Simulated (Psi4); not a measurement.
# SiH3O2 (SMILES O[SiH]O): a chain of runs

Aim: a geometry optimisation (UB97-3c/def2-mTZVP), then the harmonic vibrations, then a single-point energy (UCCSD(T)/cc-pVDZ) of SiH3O2. 

The results are computed with Psi4 1.11.

## 1. The system as given

The species is SiH3O2 (6 atoms), meant as a doublet with charge 0. SMILES: `O[SiH]O`. The coordinates come from a PBE0-D4/def2-TZVP relaxation. This is one conformer, not always the lowest. The run starts from this shape.

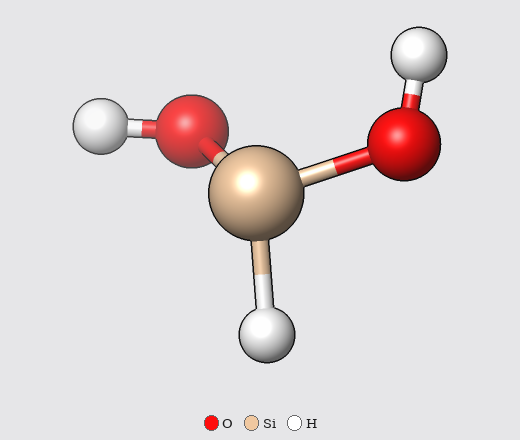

Viewed from a chosen angle; oxygen red, silicon light orange, hydrogen white.

## 2. A structure relaxation at UB97-3c/def2-mTZVP (density fitting) (run 1)

Input file input.dat:

```
memory 1.6 GB

molecule {
  0 2
  O     -2.24159313    -0.83790456    -0.38266954
  Si     0.67822271     0.15741419    -0.86379381
  O      2.02389668     0.48188016     1.91032414
  H     -3.07137187    -1.66106926    -1.76632701
  H      0.74417415     2.75767733    -1.97249613
  H      1.86648249    -0.89799785     3.07496235
  units au
}

set reference uks
set geom_maxiter 60

E = opt('b97-3c')
```

The run is started by

```sh
psi4 input.dat output.dat -n 1
```

output.dat:

```text
[...]
  Running in c1 symmetry.
[...]
  Nuclear repulsion =  111.608997689868531
[...]
  Multiplicity = 2
[...]
  Nalpha       = 17
  Nbeta        = 16
[...]
    Number of basis functions: 79
[...]
   @DF-UKS iter   1:  -441.21840116093608   -3.14544e-02   1.41344e-02 ADIIS/DIIS
[...]
   @DF-UKS iter   8:  -441.65658774254001   -8.58336e-12   9.77199e-09 DIIS
[...]
   @S^2 Observed:                7.528926126E-01
[...]
  @DF-UKS Final Energy:  -441.65658774254001
   => Energetics <=
    Nuclear Repulsion Energy =            110.5477001630662386
    One-Electron Energy =                -830.5339471348436291
    Two-Electron Energy =                 317.4401711914637190
    DFT Exchange-Correlation Energy =     -39.0895430741394705
    Empirical Dispersion Energy =          -0.0209688880868915
    VV10 Nonlocal Energy =                  0.0000000000000000
    Total Energy =                       -441.6565877425400117
[...]
 Multipole Moments:
 ------------------------------------------------------------------------------------
     Multipole            Electronic (a.u.)      Nuclear  (a.u.)        Total (a.u.)
 ------------------------------------------------------------------------------------
 L = 1.  Multiply by 2.5417464519 to convert [e a0] to [Debye]
 Dipole X            :          0.3354620           -0.5236826           -0.1882206
 Dipole Y            :         -0.7670099            0.0849993           -0.6820106
 Dipole Z            :          0.0541399           -0.3311439           -0.2770040
 Magnitude           :                                                    0.7598004
[...]
  -Total Gradient:
     Atom            X                  Y                   Z
    ------   -----------------  -----------------  -----------------
       1       -0.000024095189    -0.000081740642     0.000188627656
       2        0.000082003842     0.000023414872    -0.000196326026
       3        0.000111973010     0.000130492435    -0.000042974655
       4        0.000076625836     0.000057291147    -0.000227227334
       5        0.000018435112     0.000004426465    -0.000124318247
       6       -0.000015915917    -0.000093213589    -0.000177845300
[...]
```

On the terminal:

```text
Optimizer: Optimization complete!
```

Wall time 61 s (1 thread of AMD EPYC 7R43 (Zen 3), shared host); peak memory 0.53 GiB.

Step by step:

```
step  energy from the first frame kept (eV)  largest force (eV/Å)
   0                                 0.0000                0.6178
   1                                -0.0099                0.1796
   2                                -0.0113                0.0365
   3                                -0.0115                0.0201
   4                                -0.0116                0.0175
   5                                -0.0116                0.0127
```

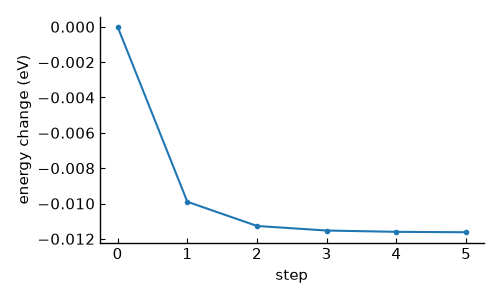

Energy along the run.

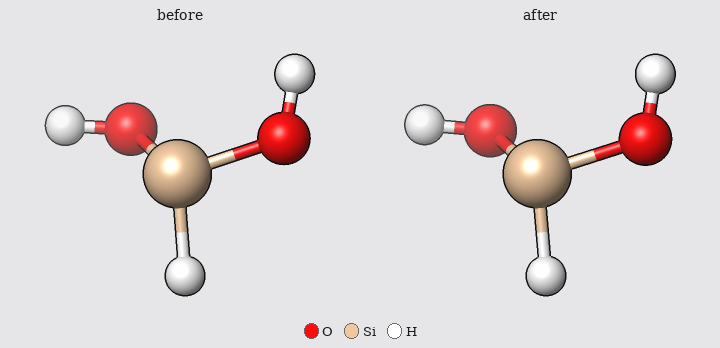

Before and after, at one scale.

After the run. Bond lengths: O1–Si2 1.672 Å, Si2–O3 1.659 Å, O1–H4 0.961 Å, Si2–H5 1.498 Å, O3–H6 0.962 Å. Angles: O1–Si2–O3 107.8°, O1–Si2–H5 111.4°, O3–Si2–H5 103.0°, Si2–O1–H4 115.9°, Si2–O3–H6 116.1°.

## 3. Vibrational wavenumbers at UB97-3c/def2-mTZVP (density fitting) (run 2)

Input file h3o2si.in:

```
memory 1600 mb

molecule molecule1 {
  0 2
  O     -1.208313    -0.431205    -0.212017
  Si     0.366383     0.071689    -0.460296
  O      1.076223     0.265825     1.026361
  H     -1.618900    -0.903664    -0.941589
  H      0.413517     1.452621    -1.037880
  H      1.021911    -0.486897     1.622557
  units angstrom
}

set {
  reference uks
  t 298.15
  rotational_symmetry_number 1
}

frequency("b97-3c")
print_variables()
```

The run is started by

```sh
psi4 -n 1 h3o2si.in h3o2si.out
```

h3o2si.out:

```text
[...]
  Running in c1 symmetry.
[...]
  Nuclear repulsion =  110.547718081904748
[...]
  Multiplicity = 2
[...]
  Nalpha       = 17
  Nbeta        = 16
[...]
    Number of basis functions: 79
[...]
   @DF-UKS iter   1:  -441.22050590731754   -6.23175e-02   1.40796e-02 ADIIS/DIIS
[...]
   @DF-UKS iter  13:  -441.65658586898286   -2.67164e-12   5.10601e-09 DIIS
[...]
   @S^2 Observed:                7.528921167E-01
[...]
  @DF-UKS Final Energy:  -441.65658586898286
   => Energetics <=
    Nuclear Repulsion Energy =            110.5601271267558872
    One-Electron Energy =                -830.5574075200661355
    Two-Electron Energy =                 317.4519773999674044
    DFT Exchange-Correlation Energy =     -39.0902936700449786
    Empirical Dispersion Energy =          -0.0209892055950954
    VV10 Nonlocal Energy =                  0.0000000000000000
    Total Energy =                       -441.6565858689828588
[...]
  -Total Gradient:
     Atom            X                  Y                   Z
    ------   -----------------  -----------------  -----------------
       1       -0.000027614391    -0.000065511310     0.000198097867
       2        0.000098698479     0.000052339313    -0.000257210602
       3        0.000081753686    -0.000617439058     0.000661930962
       4        0.000078656430     0.000062784181    -0.000230866347
       5        0.000022499825    -0.000166860119     0.000029014542
       6       -0.000004945923     0.000775906241    -0.000981127707
[...]
  ==> Harmonic Vibrational Analysis <==
[...]
  Freq [cm^-1]                 179.9977            230.0625            354.8486
[...]
  IR activ [km/mol]            79.6558             51.8946             73.8366
[...]
  Freq [cm^-1]                 696.3272            750.8095            789.2759
[...]
  IR activ [km/mol]            31.0554              6.0858             74.3380
[...]
  Freq [cm^-1]                 833.9966            911.4563            926.3365
[...]
  IR activ [km/mol]            305.7031            134.1093            49.7296
[...]
  Freq [cm^-1]                2066.7400           3805.9823           3812.8431
[...]
  IR activ [km/mol]            138.8985            71.7763             68.5216
[...]
  Total E_0, Enthalpy at 0 [K]                                                         -441.62159810 [Eh]
[...]
  Total H, Enthalpy at  298.15 [K]                                                     -441.61589787 [Eh]
[...]
  Total G, Gibbs energy at  298.15 [K]                                                 -441.64886657 [Eh]
[...]
```

The script printed:

```text
Warning: used thermodynamics relations inappropriate for low-frequency modes: ['179.9977' '230.0625' '354.8486']
```

Wall time 5.6 min (1 thread of AMD EPYC 7R43 (Zen 3), shared host); peak memory 0.51 GiB.

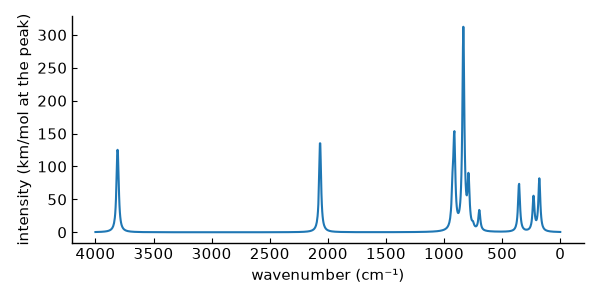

Harmonic infrared spectrum, unscaled, lines broadened by 10 cm⁻¹.

## 4. The energy at UCCSD(T)/cc-pVDZ (run 3)

Input file job.inp:

```
memory 1600 MB

molecule {
  0 2
  O     -1.208313    -0.431205    -0.212017
  Si     0.366383     0.071689    -0.460296
  O      1.076223     0.265825     1.026361
  H     -1.618900    -0.903664    -0.941589
  H      0.413517     1.452621    -1.037880
  H      1.021911    -0.486897     1.622557
  units angstrom
  symmetry c1
}

set basis cc-pVDZ
set reference uhf
set scf_type pk
set freeze_core true

energy_value, wavefunction = energy("ccsd(t)", return_wfn=True)
```

The run is started by

```sh
psi4 -i job.inp -o job.out -n 1
```

job.out:

```text
[...]
  Running in c1 symmetry.
[...]
  Nuclear repulsion =  110.547718081904748
[...]
  Multiplicity = 2
[...]
  Nalpha       = 17
  Nbeta        = 16
[...]
    Number of basis functions: 61
[...]
   @UHF iter   1:  -440.30680664226696   -8.35262e-01   9.21994e-03 DIIS/ADIIS
[...]
   @UHF iter  14:  -440.44578665563631   -1.30740e-12   4.60046e-09 DIIS
[...]
   @S^2 Observed:                7.546400675E-01
[...]
    Orbital Energies [Eh]
    ---------------------
    Alpha Occupied:
       1A    -68.834722     2A    -20.564792     3A    -20.561180
       4A     -6.177006     5A     -4.287521     6A     -4.281133
       7A     -4.279540     8A     -1.355961     9A     -1.333269
      10A     -0.766399    11A     -0.693052    12A     -0.613738
      13A     -0.575455    14A     -0.545380    15A     -0.523790
      16A     -0.497435    17A     -0.330653
    Alpha Virtual:
      18A      0.159087    19A      0.168461    20A      0.223697
      21A      0.239925    22A      0.272826    23A      0.412256
      24A      0.442320    25A      0.529334    26A      0.537147
[...]
  @UHF Final Energy:  -440.44578665563631
   => Energetics <=
    Nuclear Repulsion Energy =            110.5477180819047476
    One-Electron Energy =                -830.0868917862030685
    Two-Electron Energy =                 279.0933870486619526
    Total Energy =                       -440.4457866556363115
  UHF NO Occupations:
  HONO-2 :   15  A 1.9995617
  HONO-1 :   16  A 1.9985181
[...]
 Multipole Moments:
 ------------------------------------------------------------------------------------
     Multipole            Electronic (a.u.)      Nuclear  (a.u.)        Total (a.u.)
 ------------------------------------------------------------------------------------
 L = 1.  Multiply by 2.5417464519 to convert [e a0] to [Debye]
 Dipole X            :          0.4223521           -0.5236822           -0.1013301
 Dipole Y            :         -0.9361228            0.0849999           -0.8511228
 Dipole Z            :         -0.1552258           -0.3311446           -0.4863704
 Magnitude           :                                                    0.9855121
[...]
      * MP2 total energy                      = -440.904101153645342
[...]
      * CCSD total energy                     = -440.924865136784774
[...]
      * CCSD(T) total energy                     = -440.935198415220896
[...]
```

Run time: 35 s. Hardware: 1 thread of AMD EPYC 7R43 (Zen 3), shared host; peak memory 0.3 GiB.

## 5. Results

| quantity | value |
| --- | --- |
| run 1, UB97-3c/def2-mTZVP: total energy at the end | -441.65659 Eh |
| run 1, UB97-3c/def2-mTZVP: dipole moment | 1.93 D |
| run 1, UB97-3c/def2-mTZVP: HOMO energy (highest over α and β) | -4.57 eV |
| run 1, UB97-3c/def2-mTZVP: LUMO energy (lowest over α and β) | -3.28 eV |
| run 1, UB97-3c/def2-mTZVP: ⟨S²⟩ | 0.753 |
| run 2, UB97-3c/def2-mTZVP: lowest harmonic wavenumber | 180 cm⁻¹ |
| run 2, UB97-3c/def2-mTZVP: highest harmonic wavenumber | 3813 cm⁻¹ |
| run 2, UB97-3c/def2-mTZVP: zero-point energy | 91.9 kJ/mol |
| run 2, UB97-3c/def2-mTZVP: ideal-gas entropy at 298.15 K (symmetry number 1 as used) | 69.4 cal/(mol K) |
| run 3, UCCSD(T)/cc-pVDZ: total energy | -440.93520 Eh |
| run 3, UCCSD(T)/cc-pVDZ: HOMO energy (Hartree–Fock orbitals) (highest over α and β) | -9.00 eV |
| run 3, UCCSD(T)/cc-pVDZ: LUMO energy (Hartree–Fock orbitals) (lowest over α and β) | 1.92 eV |
| run 3, UCCSD(T)/cc-pVDZ: correlation energy (7 core orbitals frozen) | -489.4 mEh |
| run 3, UCCSD(T)/cc-pVDZ: (T) correction | -10.33 mEh |
| run 3, UCCSD(T)/cc-pVDZ: ⟨S²⟩ of the reference determinant | 0.755 |
| run 3, UCCSD(T)/cc-pVDZ: T1 diagnostic | 0.022 |

What this shows: The optimisation (run 1, UB97-3c/def2-mTZVP) took 6 steps and changed the energy by -0.012 eV. All 12 modes (run 2, UB97-3c/def2-mTZVP) are real, so the shape is a minimum at this level. The triples (run 3, UCCSD(T)/cc-pVDZ) make up 2.1 % of the correlation energy.
